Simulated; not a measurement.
# Ba on Ir(111): the work function

The potential energy of an electron, averaged over planes parallel to the surface, for a clean slab of Ir(111) and one with Ba on its upper face (PBE). Zero is each slab's Fermi level.

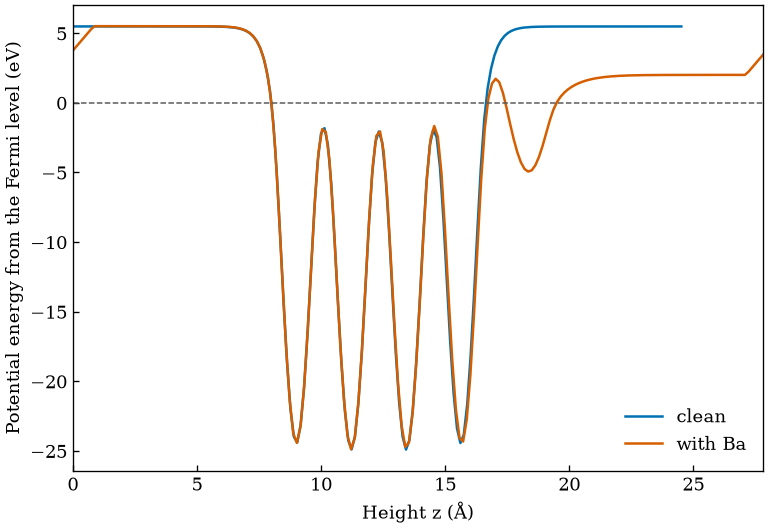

There is one Ba atom to 25.5 Å² of surface. Ba lowers the work function of the covered face from 5.49 to 2.01 eV; the bare lower face of the same slab stays at 5.51 eV. A drop means that the layer carries a dipole with its positive end outwards, of 0.49 e Å for each adsorbate. The slopes at the cell's edges are the counter-step of the dipole correction.

Values given without a source come from calculations.

Run times and hardware (PBE, cutoff 420 eV), all on 4 threads of Arm Neoverse V1, shared host:

| run | formula | atoms | k-mesh | wall time |
| --- | --- | --- | --- | --- |
| relaxation of atoms | Ir | 4 | 12×12×1 | 9.4 s |
| relaxation of atoms and DOS | BaIr16 | 17 | 6×6×1 | 3.5 min |
